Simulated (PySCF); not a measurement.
```xyz
14

N     2.9955    0.0795    0.1020
C     1.7214    0.1102   -0.3460
O     1.4727    0.2418   -1.5315
Si    0.3253   -0.0598    0.9548
N    -1.0973    0.0119    0.0003
Si   -2.7658   -0.0795    0.4631
H     3.7599    0.1697   -0.5511
H     3.2054   -0.0222    1.0774
H     0.4352    1.0368    1.9266
H     0.4627   -1.3378    1.6641
H    -0.9057    0.1691   -0.9792
H    -2.9536   -1.2879    1.2688
H    -3.1252    1.0916    1.2695
H    -3.5312   -0.1238   -0.7808
```

Geometry: GFN2-xTB.

All numbers below come from PBE0/pcSseg-1, SCF density, gas phase, non-relativistic in PySCF.

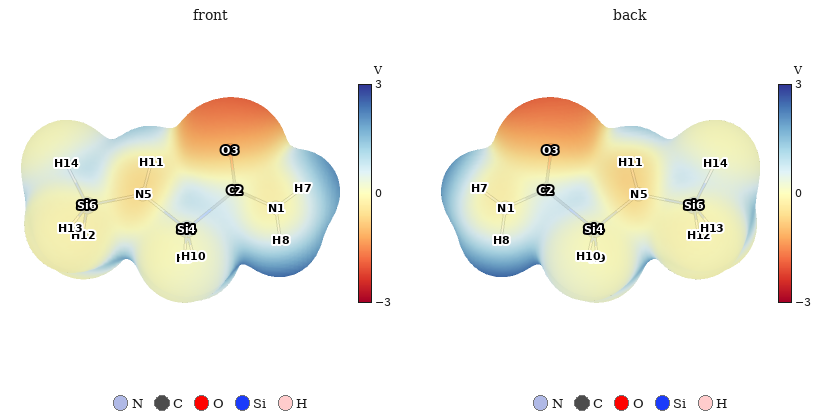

CH$_{8}$N$_{2}$OSi$_{2}$ (SMILES NC(=O)[SiH2]N[SiH3]). The electrostatic potential painted on the density surface at 0.002 e/bohr³, seen from the front and from behind; red is negative and blue positive.

Describe the electrostatic potential map.

The most negative region (about −1.8 V) lies over O3, the most positive (about +2.4 V) over H8. O3 is a likely acceptor of a hydrogen bond.

What dipole moment does the calculation give?

Its dipole moment is 2.88 D.

The PBE0/pcSseg-1 NMR shielding run behind this (14 atoms in its input) took 21 s of wall time on one thread of Intel Xeon Platinum 8488C, with a peak memory of 0.72 GiB. The host was shared, so the time is rough.
